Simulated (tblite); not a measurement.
## Frequency calculation, with input and output: CH₂F₂

- system: CH₂F₂ (methylene fluoride), SMILES FCF
- method: GFN2-xTB harmonic vibrations, gas phase (tblite 0.8.0)

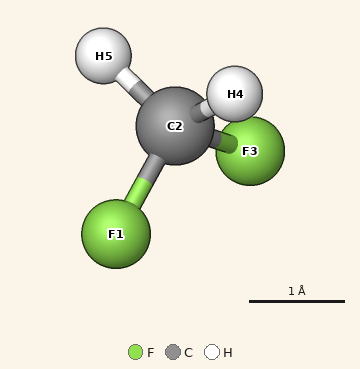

The structure (ball-and-stick view, seen at a tilt; atoms are numbered from 1 in the order of the input). Bond lengths as drawn: C–F 1.34 Å and C–H 1.10 Å.

**Input file**
```
{"job": {"kind": "ir", "xc": "GFN2-xTB", "basis": "xTB"}, "charge": 0, "multiplicity": 1}
F     -1.059335    -0.748688    -0.073450
C      0.000868     0.074234     0.000907
F      1.116614    -0.669559    -0.091067
H     -0.009571     0.578413     0.977038
H     -0.031331     0.771305    -0.847799
```

The first line tells a small driver script what to run in tblite; the rest is the geometry in Å.

Command:
```bash
OMP_NUM_THREADS=1 python <driver script> task.json out
```

**Log**
```
mode    cm-1     km/mol
  1     478.9     15.55
  2    1061.0     23.86
  3    1063.1    207.93
  4    1075.2    101.22
  5    1204.3      0.00
  6    1306.9     15.45
  7    1406.0      0.05
  8    2921.6     29.90
  9    2924.0     18.03
ZPE 80.396  H(298)-E 91.257  G(298)-E 17.523 kJ/mol  S 247.31 J/(mol K)
```

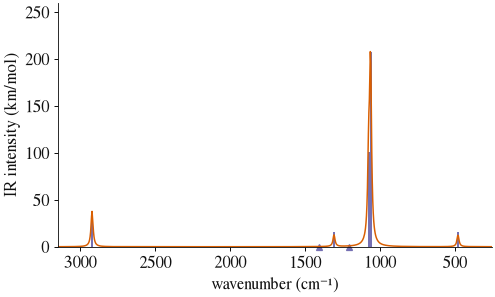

Harmonic infrared spectrum, unscaled: sticks (degenerate modes added up, dark ones marked on the axis) with a Lorentzian envelope of 16 cm⁻¹ full width, scaled to the tallest stick. 9 modes from 479 to 2924 cm⁻¹, none imaginary. The strongest line is at 1063 cm⁻¹ (208 km/mol). All modes, in cm⁻¹ (km/mol): 479 (15.6), 1061 (24), 1063 (208), 1075 (101), 1204 (0.0), 1307 (15.4), 1406 (0.1), 2922 (30), 2924 (18.0).

**Results in brief**

```tsv
quantity	value
outcome	converged
total energy	−343.3330 eV
zero-point energy	19.2150 kcal/mol
hardware	1 CPU thread, shared host
peak memory	0.19 GiB
```

Time and hardware: the GFN2-xTB harmonic vibrations run behind this (5 atoms in its input) took 0.07 s (wall time) on one thread of Arm Neoverse V1. The machine was shared, so the time is rough.
